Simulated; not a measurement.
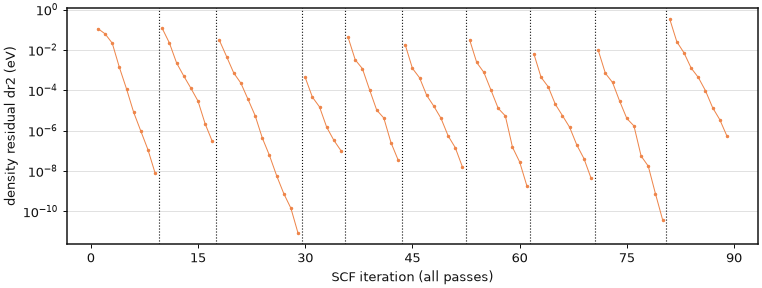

The plot shows the SCF iterations of a calculation: density residual dr2. Each stretch between dotted lines is the SCF of one geometry step of a relaxation. The starting density is a sum of atomic densities corrected by a trained network.

- system: LuTlTe₃ (R3c, 10 atoms in the cell)
- method: DFT, r2SCAN+rVV10, plane waves, PAW; cutoff 500 eV, 4×4×4 k-mesh, Fermi–Dirac smearing of 0.03 eV

**Was self-consistency reached?**

It was still iterating, at step 89, when the time limit ended it. There are 10 passes, of 9, 8, 12, 6, 8, 9, 9, 9, 10 and 9 iterations. In pass 10, the residual is still falling at the last step (down to 6 × 10⁻⁷).

The r2SCAN+rVV10 relaxation behind this was stopped at its time limit after 7.6 min of wall time on 4 threads of Arm Neoverse V1. Shared host; development build.
